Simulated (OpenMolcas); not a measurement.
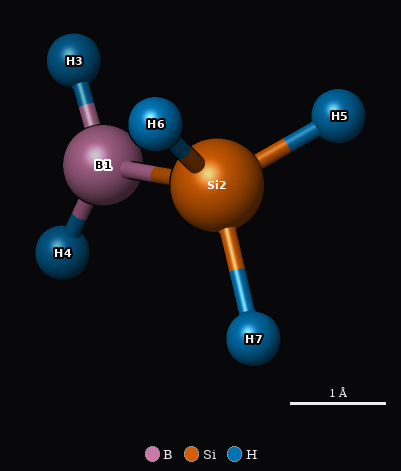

Fig. 1: The structure as given in the input (ball-and-stick view, seen at a tilt; atoms are numbered from 1 in the order of the input). Bond lengths as drawn: B–H 1.19 to 1.20 Å, B–Si 2.01 Å and H–Si 1.49 to 1.71 Å.

# Run report: BSiH₅, single-point calculation (part 1 of 2)

System: BSiH₅, SMILES B[SiH3].
Method: MC-PDFT (ftPBE)/def2-TZVP (OpenMolcas 26.06).

A bond length was changed on purpose from its optimised value.

Input file:
```
&GATEWAY
 BasLib=$CurrDir
 Coord=struct.xyz
 Basis=def2-TZVP
 Group=NoSym

&SEWARD

&RASSCF
 FileOrb=$CurrDir/step2.RasOrb
 Spin=1
 Nactel=4 0 0
 Inactive=10
 Ras2=4
 OrbListing=Few
 OrbAppear=Compact

&MCPDFT
 KSDFT=FT:PBE
```

File struct.xyz:
```
7

B     -0.251045    -1.269038     0.217952
Si    -0.118745     0.705262    -0.134848
H     -1.333845    -1.770638     0.303752
H      0.698555    -1.982538     0.349052
H     -0.823845     1.013362    -1.413548
H     -0.831445     1.436662     0.953252
H      1.474500     1.318800    -0.239500
```

Hardware: 1 thread of Arm Neoverse V2, 24 GiB of memory available, shared host.

Command:
```bash
export MOLCAS_MEM=1860
pymolcas step8.inp > step8.log
```

Output:
```
--- Start Module: gateway ---

                                              &GATEWAY

                       available to each process: 1.9 GB of memory, 1 thread

 Basis Set     1 Label: B.DEF2-TZVP
 Basis set is read from library:.
 basistype.tbl is not found

 Basis Set     2 Label: SI.DEF2-TZVP
 Basis set is read from library:.
 basistype.tbl is not found

 Basis Set     3 Label: H.DEF2-TZVP
 Basis set is read from library:.
 basistype.tbl is not found

++    Symmetry information:
      ---------------------

                    Character Table for C1

                             E
                    a        1  x, y, xy, Rz, z, xz, Ry, yz, Rx, I
--

++    Basis set information:
      ----------------------

      Basis set label: B.DEF2-TZVP.........

      Electronic valence basis set:
      ------------------
      Associated Effective Charge   5.000000 au
      Associated Actual Charge      5.000000 au
      Nuclear Model: Point charge

      Shell  nPrim  nBasis  Cartesian Spherical Contaminant
         s      11       5        X
         p       6       3        X
         d       2       2                 X
         f       1       1                 X

      Basis set label: SI.DEF2-TZVP.........

      Electronic valence basis set:
      ------------------
      Associated Effective Charge  14.000000 au
      Associated Actual Charge     14.000000 au
      Nuclear Model: Point charge

      Shell  nPrim  nBasis  Cartesian Spherical Contaminant
         s      14       5        X
         p       9       5        X
         d       3       2                 X
         f       1       1                 X

      Basis set label: H.DEF2-TZVP.........

      Electronic valence basis set:
      ------------------
      Associated Effective Charge   1.000000 au
      Associated Actual Charge      1.000000 au
      Nuclear Model: Point charge

      Shell  nPrim  nBasis  Cartesian Spherical Contaminant
         s       5       3        X
         p       1       1        X
--

++    Molecular structure info:
      -------------------------

                    ************************************************
                    **** Cartesian Coordinates / bohr, angstrom ****
                    ************************************************

     Center  Label                x              y              z                     x              y              z
        1      B1              -0.474406      -2.398134       0.411870             -0.251045      -1.269038       0.217952
        2      SI2             -0.224396       1.332752      -0.254826             -0.118745       0.705262      -0.134848
        3      H3              -2.520602      -3.346021       0.574008             -1.333845      -1.770638       0.303752
        4      H4               1.320078      -3.746454       0.659613              0.698555      -1.982538       0.349052
        5      H5              -1.556841       1.914977      -2.671219             -0.823845       1.013362      -1.413548
        6      H6              -1.571203       2.714898       1.801385             -0.831445       1.436662       0.953252
        7      H7               2.786401       2.492171      -0.452589              1.474500       1.318800      -0.239500

                    ***************************************
                    *    InterNuclear Distances / bohr    *
                    ***************************************

               1 B1            2 SI2           3 H3            4 H4            5 H5            6 H6
    1 B1       0.000000
    2 SI2      3.798223        0.000000
    3 H3       2.260906        5.277352        0.000000
    4 H4       2.258211        5.387015        3.862446        0.000000
    5 H5       5.411102        2.820169        6.256071        7.170976        0.000000
    6 H6       5.410805        2.819968        6.256400        7.170231        4.543596        0.000000
    7 H7       5.940980        3.232377        7.956297        6.504424        4.911133        4.911082

               7 H7
    7 H7       0.000000

                    *******************************************
                    *    InterNuclear Distances / angstrom    *
                    *******************************************

               1 B1            2 SI2           3 H3            4 H4            5 H5            6 H6
    1 B1       0.000000
    2 SI2      2.009933        0.000000
    3 H3       1.196420        2.792654        0.000000
    4 H4       1.194994        2.850685        2.043919        0.000000
    5 H5       2.863432        1.492369        3.310570        3.794717        0.000000
    6 H6       2.863275        1.492263        3.310745        3.794323        2.404367        0.000000
    7 H7       3.143831        1.710500        4.210291        3.441993        2.598860        2.598833

               7 H7
    7 H7       0.000000

                    **************************************
                    *    Valence Bond Angles / degree    *
                    **************************************
                          Atom centers                 Phi
                      3 H3       1 B1       4 H4       117.45
                      5 H5       2 SI2      6 H6       107.33
--

            Nuclear Potential Energy             46.82099181 au

--- Stop Module: gateway /rc=_RC_ALL_IS_WELL_ ---

--- Start Module: seward ---

                                              &SEWARD

                       available to each process: 1.9 GB of memory, 1 thread

               SEWARD will generate:
                  Multipole Moment integrals up to order  2
                  Kinetic Energy integrals
                  Nuclear Attraction integrals (point charge)
                  One-Electron Hamiltonian integrals
                  Velocity integrals
                  Orbital angular momentum around ( -0.2965   0.2479  -0.0610 )
                  Velocity quadrupole around ( -0.2965   0.2479  -0.0610 )
                  Two-Electron Repulsion integrals

                   Integrals are discarded if absolute value <: 1.00E-14
                   Integral cutoff threshold is set to       <: 1.00E-16

            Nuclear Potential Energy             46.82099181 au

      Basis set specifications :
      Symmetry species         a
      Basis functions           98

--- Stop Module: seward /rc=_RC_ALL_IS_WELL_ ---
--- Module seward spent 2 seconds ---

--- Start Module: rasscf ---

                                              &RASSCF

                       available to each process: 1.9 GB of memory, 1 thread

      Header of the ONEINT file:
      --------------------------

      OrdInt status: non-squared

      Cartesian coordinates in angstrom:
      -----------------------------------------------------
      No.  Label        X            Y            Z
      -----------------------------------------------------
       1   B1        -0.25104500  -1.26903800   0.21795200
       2   SI2       -0.11874500   0.70526200  -0.13484800
       3   H3        -1.33384500  -1.77063800   0.30375200
       4   H4         0.69855500  -1.98253800   0.34905200
       5   H5        -0.82384500   1.01336200  -1.41354800
       6   H6        -0.83144500   1.43666200   0.95325200
       7   H7         1.47450000   1.31880000  -0.23950000
      -----------------------------------------------------
      Nuclear repulsion energy =   46.82099181

++    Wave function specifications:
      -----------------------------

      Number of closed shell electrons          20
      Number of electrons in active shells       4
      Max number of holes in RAS1 space          0
      Max nr of electrons in RAS3 space          0
      Number of inactive orbitals               10
      Number of active orbitals                  4
      Number of secondary orbitals              84
      Spin quantum number                      0.0
      State symmetry                             1
--

++    Orbital specifications:
      -----------------------

      Symmetry species                           1
                                                 a
      Frozen orbitals                            0
      Inactive orbitals                         10
      Active orbitals                            4
      RAS1 orbitals                              0
      RAS2 orbitals                              4
      RAS3 orbitals                              0
      Secondary orbitals                        84
      Deleted orbitals                           0
      Number of basis functions                 98
--

++    CI expansion specifications:
      ----------------------------

      Number of CSFs                            20
      Number of spin combinations               21
      Number of determinants                    36
      Number of root(s) required                 1
      Root chosen for geometry opt.              1
      CI root used                               1

      highest root included in the CI            1
      max. size of the explicit Hamiltonian     20
--

++    Optimization specifications:
      ----------------------------

      RASSCF algorithm: Conventional
      Maximum number of macro iterations       200
      Maximum number of SX iterations          100
      Threshold for RASSCF energy            1.000E-08
      Threshold for max MO rotation          1.000E-01
      Threshold for max BLB element          1.000E-04
      Level shift parameter                  5.000E-01
      Make Quasi-Newton update
--

      The MO-coefficients are taken from the file:
      step2.RasOrb
      Title: RASSCF average (pseudo-natural) orbitals

      Total molecular charge    0.00

      ************************************************************************************************************************
      *                                            Wave function control section                                             *
      ************************************************************************************************************************

                                         RASSCF iterations: Energy and convergence statistics
                                         ----------------------------------------------------

          iter iter root      energy       change     param      element    value   shift minimum  type update hh:mm:ss
 Nr of preliminary CI iterations:   1
        1   1    4    1  -316.51485145    0.00E+00   1.14E-05   11  15 1  2.71E-06   0.00   0.00    SX    NO    0:00:00
        2   1    3    1  -316.51485145   -1.32E-10   6.88E-06   11  15 1  9.45E-07   0.00   0.00    SX    NO    0:00:00
        3   1    3    1  -316.51485145   -3.68E-11   4.27E-06   11  16 1  3.88E-07   0.00   0.00    SX    NO    0:00:00
        4   1    3    1  -316.51485145   -1.54E-11   2.92E-06   11  16 1  2.05E-07   0.00   0.00    SX    NO    0:00:00
      Convergence after  4 iterations
        5   1    3    1  -316.51485145   -8.98E-12   2.92E-06   12  27 1  1.85E-07   0.00   0.00    SX    NO    0:00:00

      ************************************************************************************************************************
                                                      Wave function printout:
                       occupation of active orbitals, and spin coupling of open shells (u,d: Spin up or down)
      ************************************************************************************************************************

      Note: transformation to natural orbitals
      has been made, which may change the order of the CSFs.

      printout of CI-coefficients larger than  0.05 for root  1
      energy=    -316.514851
      conf/sym  1111     Coeff  Weight
             1  2200  -0.98599 0.97218
             6  2020   0.09580 0.00918
            14  0202   0.12044 0.01450

      Natural orbitals and occupation numbers for root  1
      sym 1:   1.966653   1.977319   0.023439   0.032590

      ************************************************************************************************************************
      *                                                    Final results                                                     *
      ************************************************************************************************************************

++    Final optimization conditions:
      ------------------------------
```

Timing: the OpenMolcas run behind this (7 atoms in its input) took 8.1 s of wall time on one thread of Arm Neoverse V2. The machine was shared with other jobs.
